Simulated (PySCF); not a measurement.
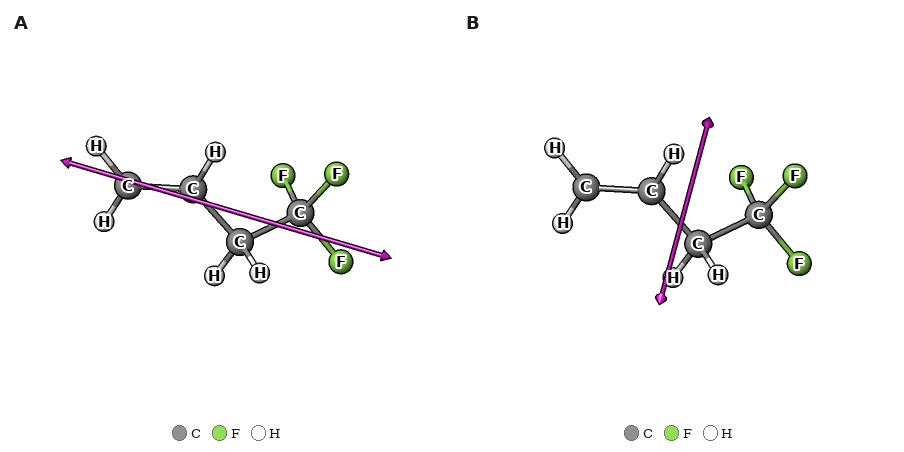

The double arrows show the directions of two transition dipoles from the ground state (lengths mean nothing). The computed structure is the end point of a PBE0-D3(BJ)/def2-SVP optimisation. No frequency run is at hand to confirm it as a minimum. Level of theory: TDDFT LDA/def2-SVPD, vertical, gas phase, core orbitals frozen in the response (PySCF 2.14.0).

### One belongs to singlet state 2 and one to singlet state 5. Which is which?

A: state 2, 7.34 eV (169 nm), oscillator strength 0.22, mainly HOMO → LUMO (weight 0.51).
B: state 5, 7.86 eV (158 nm), oscillator strength 0.027, mainly HOMO → LUMO+3 (weight 0.87).

Cost: the TDDFT LDA/def2-SVPD run behind this (12 atoms in its input) took 47 s of wall time on one thread of Arm Neoverse V2, with a peak memory of 0.56 GiB. The host was shared, so the time is rough.
